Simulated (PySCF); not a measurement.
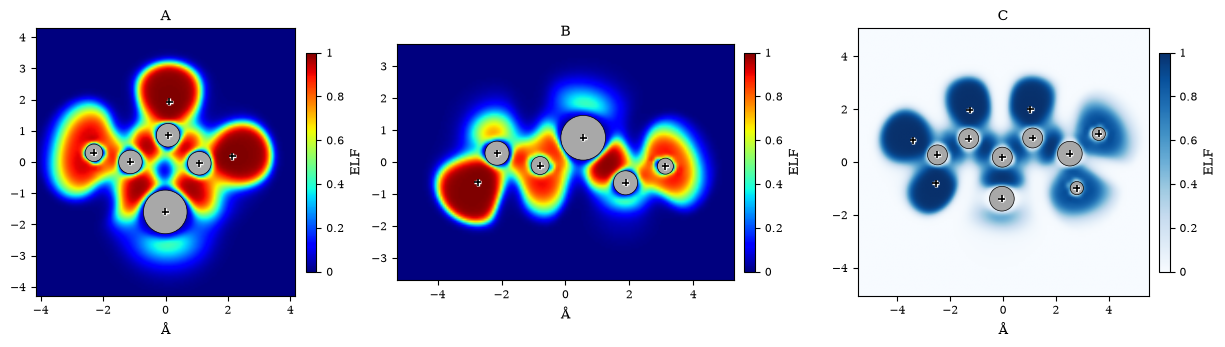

The ELF of 3 systems, each on a plane through atoms (crosses mark nuclei in the plane; grey discs cover the cores).

Level of theory: PBE0/pcSseg-1, SCF density, gas phase, non-relativistic (PySCF).

System 1: C2H5F3OSi (SMILES CO[SiH2]C(F)(F)F), the plane of atoms O2, Si3 and C4. Geometry: GFN2-xTB.

| atom | x (Å) | y (Å) | z (Å) |
| --- | --- | --- | --- |
| C | 2.0890 | -0.3169 | -0.2204 |
| O | 0.6937 | -0.3208 | -0.0837 |
| Si | -0.2807 | 0.5585 | 0.8373 |
| C | -1.9970 | -0.1787 | 0.3354 |
| F | -2.1445 | -1.4805 | 0.6461 |
| F | -2.2785 | -0.0716 | -0.9764 |
| F | -2.9964 | 0.4655 | 0.9780 |
| H | 2.3460 | -1.0146 | -1.0168 |
| H | 2.4483 | 0.6803 | -0.4782 |
| H | 2.5636 | -0.6339 | 0.7094 |
| H | -0.3108 | 1.9787 | 0.5008 |
| H | -0.1315 | 0.3334 | 2.2718 |

System 2: C6H10B2F2 (SMILES C=C/C(=C/B(F)F)B(C)C), the plane of atoms B5, C4 and H14. Geometry: GFN2-xTB.

```xyz
20

C    -0.2962    2.6333   -0.0809
C    -1.1635    1.6344   -0.2242
C    -0.7966    0.2298   -0.1353
C    -1.7647   -0.7100   -0.2857
B    -1.5337   -2.2197   -0.2209
F    -0.3546   -2.7867    0.0186
F    -2.5056   -3.1044   -0.4022
B     0.7114   -0.1301    0.1240
C     1.6613   -0.3479   -1.1115
C     1.2201   -0.3012    1.6024
H     0.7467    2.4469    0.1141
H    -0.5994    3.6645   -0.1515
H    -2.2079    1.8493   -0.4192
H    -2.7797   -0.3711   -0.4678
H     1.4310    0.3023   -1.9529
H     1.5032   -1.3678   -1.4638
H     2.7194   -0.2533   -0.8811
H     2.2874   -0.1361    1.7265
H     1.0289   -1.3366    1.8854
H     0.6873    0.3151    2.3228
```

System 3: C3H4OSi (SMILES O=C1C=C[SiH2]1), the plane of atoms C3, C4 and Si5. Geometry: GFN2-xTB.

| atom | x (Å) | y (Å) | z (Å) |
| --- | --- | --- | --- |
| O | -0.8567 | 1.9881 | 1.0034 |
| C | -0.4578 | 0.9713 | 0.4957 |
| C | -1.1824 | -0.2529 | 0.0913 |
| C | -0.2034 | -1.0259 | -0.4116 |
| Si | 1.2242 | 0.2010 | -0.1265 |
| H | -2.2393 | -0.4484 | 0.1892 |
| H | -0.3280 | -2.0169 | -0.8190 |
| H | 2.2166 | -0.1775 | 0.8741 |
| H | 1.8404 | 0.7672 | -1.3219 |

Which map belongs to which system?

Panel A is system 3, C3H4OSi: the plane holds O, C, Si and H. C–O (1.20 Å): the ELF peaks at about 0.85 between the atoms (a short, multiple covalent bond). Panel B is system 1, C2H5F3OSi: the plane holds C, O, Si, F and H. C–F (1.35 Å): the ELF peaks at about 0.85 between the atoms; a shared but strongly polarised pair. Panel C is system 2, C6H10B2F2: the plane holds C, B, F and H. B–F (1.33 Å): the ELF peaks at about 0.85 between the atoms; a polar covalent bond.

Run times: 3 timed runs behind this (PBE0/pcSseg-1 NMR shielding; inputs of 9 to 20 atoms) took 21 s to 1.8 min of wall time each, on one thread of Arm Neoverse N1. The hosts were shared with other jobs.
